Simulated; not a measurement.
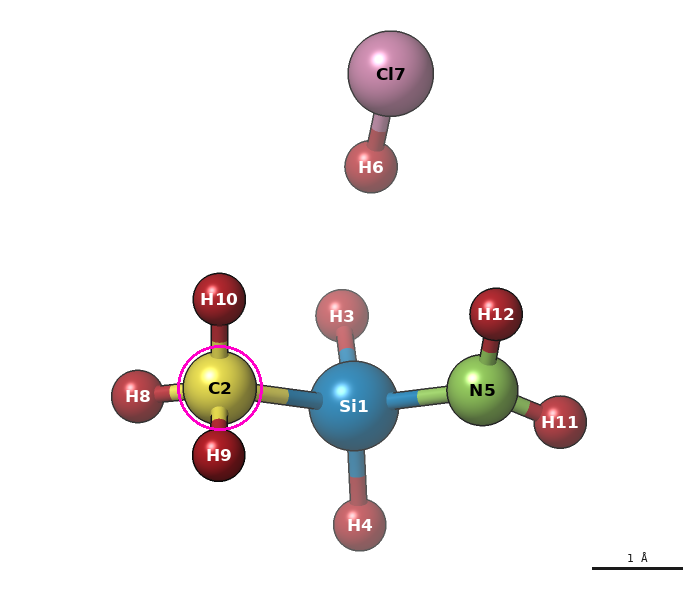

Orthographic view. Distant atoms are faded towards the background colour. The geometry was computed by an optimisation with PBE0-D4/def2-TZVP.

**Which atoms are bonded to the circled atom?**

The circled atom is C2; it is bonded to Si1, H8, H9, H10.

**What is the shortest path along bonds from the circled atom to H12?**

C2–Si1–N5–H12, 3 bonds; through space the two are 3.22 Å apart.

**Which atom is farthest from the viewer?**

H3, 1.6 Å behind the mean position.

Run time: the PBE0-D4/def2-TZVP run behind this (12 atoms in its input) took 2 min on 4 threads of Intel Xeon Platinum 8488C. The host was shared, so the time is rough. The program was a development build.
